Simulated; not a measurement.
How methods differ on SiH2F− (SMILES F[SiH2-])

The species is SiH2F− (4 atoms), meant as a singlet with charge -1. As SMILES, `F[SiH2-]`. Geometry: relaxed at GFN2-xTB.

| atom | x (Å) | y (Å) | z (Å) |
| --- | --- | --- | --- |
| F | 1.2242 | 0.6908 | -0.3839 |
| Si | -0.1140 | -0.3916 | -0.4401 |
| H | -1.1854 | 0.6583 | -0.1433 |
| H | 0.0751 | -0.9576 | 0.9672 |

Each level gives the energy change with the F1–Si2 bond stretched from 1.722 to 2.153 Å (eV). The values are calculated.

```json
{"level": "revPBE/STO-3G (restricted)", "kind": "GGA", "program": "unnamed code", "value (eV)": "1.09", "less FCI/STO-3G": "-0.35"}
{"level": "r2SCAN/STO-3G (restricted)", "kind": "meta-GGA", "program": "unnamed code", "value (eV)": "1.27", "less FCI/STO-3G": "-0.17"}
{"level": "B3LYP/STO-3G (restricted)", "kind": "global hybrid", "program": "unnamed code", "value (eV)": "1.34", "less FCI/STO-3G": "-0.10"}
{"level": "HSE06/STO-3G (restricted)", "kind": "range-separated hybrid", "program": "unnamed code", "value (eV)": "1.40", "less FCI/STO-3G": "-0.04"}
{"level": "B2PLYP/STO-3G (restricted)", "kind": "double hybrid", "program": "unnamed code", "value (eV)": "1.49", "less FCI/STO-3G": "+0.05"}
{"level": "RPA@PBE/STO-3G (restricted)", "kind": "RPA", "program": "unnamed code", "value (eV)": "1.12", "less FCI/STO-3G": "-0.32"}
{"level": "MP2/STO-3G (restricted)", "kind": "perturbation theory", "program": "unnamed code", "value (eV)": "1.69", "less FCI/STO-3G": "+0.25"}
{"level": "CCSD(T)/STO-3G (restricted)", "kind": "coupled cluster or CI", "program": "unnamed code", "value (eV)": "1.44", "less FCI/STO-3G": "0.00"}
{"level": "FCI/STO-3G", "kind": "exact in the basis", "program": "unnamed code", "value (eV)": "1.44", "less FCI/STO-3G": "0.00"}
```

FCI/STO-3G is exact within its basis and frozen core, so for wave-function methods in that basis the difference is their error; functionals converge differently with the basis, so for them it is only a difference. Sets without diffuse functions describe the anion poorly. The first shape isn't each level's own minimum. The values span 1.09 to 1.69 eV. All rows use very small basis sets, so none should be taken for the real molecule's value.

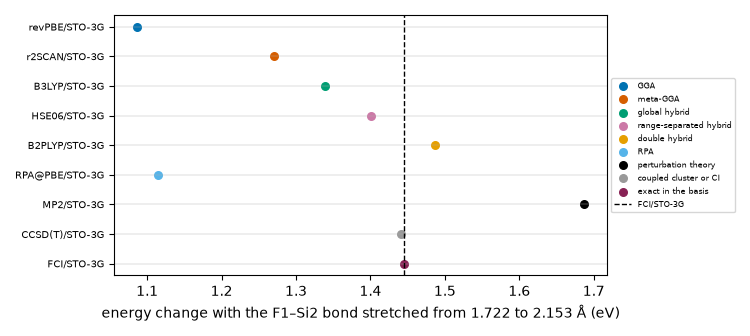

The values of the table, level by level.

Cost: 18 timed runs behind this (inputs of 4 atoms) needed 0.08 to 1.5 s of wall time each (median 0.67 s), on one thread of Arm Neoverse V2. Launch command of the longest: `dft run molecule.yaml --threads 1 --pin off --max-ram 2610MiB --events-out events.jsonl --progress --plain --runs-dir runs`. The hosts were shared, and the program was a development build.
